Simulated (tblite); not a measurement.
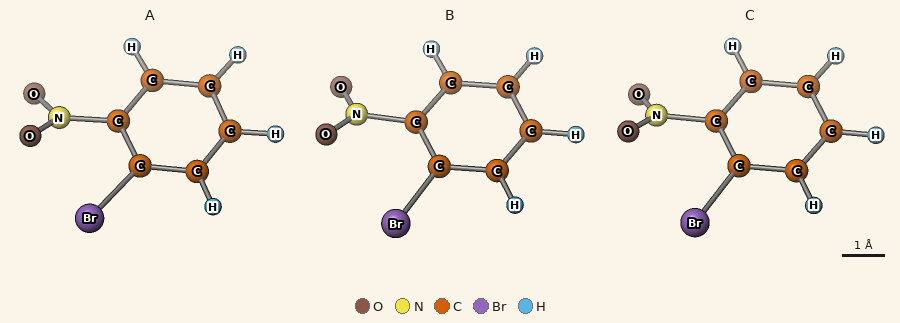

3 geometries from one relaxation of C$_{6}$H$_{4}$BrNO$_{2}$, in shuffled order. The picture is a ball-and-stick view, seen at a tilt.

These are results of GFN2-xTB geometry optimisation, gas phase (tblite), not measurements. 

**Put them in the order of the run, from the start to the converged end.**

A, C, B. They are steps 0, 7, 46, at +0.996 eV, +0.023 eV relative to the last. An O atom moves most after the best rigid fit: 0.26 Å. By element the largest moves are O 0.26 Å, Br 0.20 Å, N 0.11 Å, H 0.09 Å, C 0.07 Å. Near-neighbour distances that change, for instance: Br–O 2.503 → 2.824 Å, N–O 1.378 → 1.212 Å, N–O 1.263 → 1.209 Å, C–N 1.418 → 1.445 Å. Among the angles between lasting bonds that change: N–C–C 117.0° → 122.9°, C–C–Br 118.3° → 123.0°, O–N–O 120.8° → 125.1°. After 46 geometry steps the energy has fallen by 0.996 eV.

Time and hardware: the GFN2-xTB geometry optimisation behind this (14 atoms in its input) took 0.3 s of wall time on one thread of Intel Xeon 6975P-C, with a peak memory of 0.18 GiB. The host was shared with other jobs.
